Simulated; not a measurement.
# C: the cost of one run

Method: DFT PBE+D3(BJ), scalar-relativistic, plane waves, PAW.

4 further runs of the same task are left out: 4 set aside as unsound or not needed. Runs told in other sessions of the task aren't counted.

### Step 1. Starting point

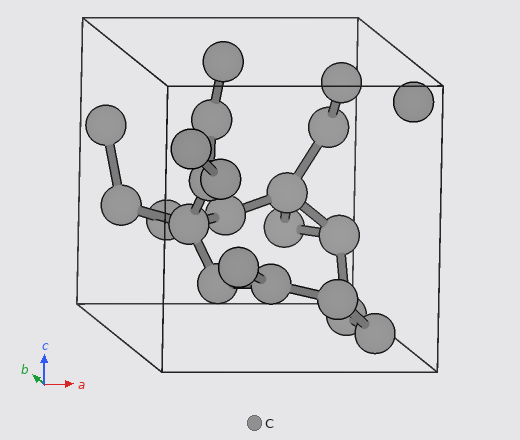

Start, viewed slightly off an axis; carbon grey. Each atom of the cell is drawn once.

It is the last frame of an earlier stage of the same melt, run at 2700 K.

Its coordinates follow in the input file.

### Step 2. Dynamics at 300 K

One k point, a Fermi-Dirac width of 0.050 eV and a fixed cell.

input.yaml

```yaml
crystal:
  lattice:
    - [5.911108, 0.128383, -0.259624]
    - [0.128383, 5.848267, -0.191321]
    - [-0.259624, -0.191321, 6.05548]
  atoms:
    - { symbol: C, position: [0.811401645, 0.506457809, 0.0524538172] }
    - { symbol: C, position: [0.0404284492, 0.6829836168, 0.3962625328] }
    - { symbol: C, position: [0.0116039478, 0.786511354, 0.6509505321] }
    - { symbol: C, position: [0.3188081193, 0.4357959981, 0.1808371499] }
    - { symbol: C, position: [0.442215088, 0.2120414455, 0.2326256011] }
    - { symbol: C, position: [0.828744222, 0.2280706085, 0.0557083676] }
    - { symbol: C, position: [0.262836376, 0.3772419077, 0.5547718457] }
    - { symbol: C, position: [0.4135879364, 0.6636522512, 0.3663491904] }
    - { symbol: C, position: [0.8338095235, 0.6805732897, 0.2907038326] }
    - { symbol: C, position: [0.2802450415, 0.0748156969, 0.3241623786] }
    - { symbol: C, position: [0.3392328754, 0.4879828801, 0.9440567966] }
    - { symbol: C, position: [0.0793163615, 0.0106593325, 0.7533051686] }
    - { symbol: C, position: [0.7945290021, 0.7038874315, 0.662756358] }
    - { symbol: C, position: [0.2321990049, 0.506014138, 0.3717081741] }
    - { symbol: C, position: [0.2386749876, 0.169809268, 0.6094810601] }
    - { symbol: C, position: [0.7975680591, 0.5753733089, 0.8493279102] }
    - { symbol: C, position: [0.9054374662, 0.0803304498, 0.9002037345] }
    - { symbol: C, position: [0.2486872532, 0.8184426985, 0.3118707768] }
    - { symbol: C, position: [0.6469145334, 0.6984120127, 0.4350718037] }
    - { symbol: C, position: [0.701193421, 0.8960120791, 0.2678648977] }
    - { symbol: C, position: [0.6576577796, 0.123141538, 0.200063761] }
    - { symbol: C, position: [0.3118541023, 0.5202927499, 0.733130277] }
  symmetry: { detect: false }
basis:
  ecutwfc: 420
  xc_grid: 1
kpoints:
  mp_grid: { grid: [1, 1, 1], shift: [0.25, 0.25, 0.25] }
hamiltonian:
  xc: pbe
  dispersion: d3bj
scf:
  occupations: { method: fermi_dirac, width: 0.05 }
  lower_state_search: "off"
  convergence: { dr2_threshold: 1.0e-05 }
output:
  forces: true
  stress: true
md:
  timestep: 2.0
  n_steps: 100
  ensemble: nvt_langevin
  friction: 0.015
  temperature: 300.0
  initial_velocities: maxwell_boltzmann
  seed: 43993
```

Launch:

```sh
dft run input.yaml --threads 2 --pin off --max-ram 5120MiB --backend cpu --events-out ev --progress --plain --runs-dir out
```

Q: Estimate wall time and peak memory on 2 threads of Intel Xeon at 2.50GHz (Skylake/Cascade Lake), shared host.

About 3.6 min, with a peak of 0.38 GiB.
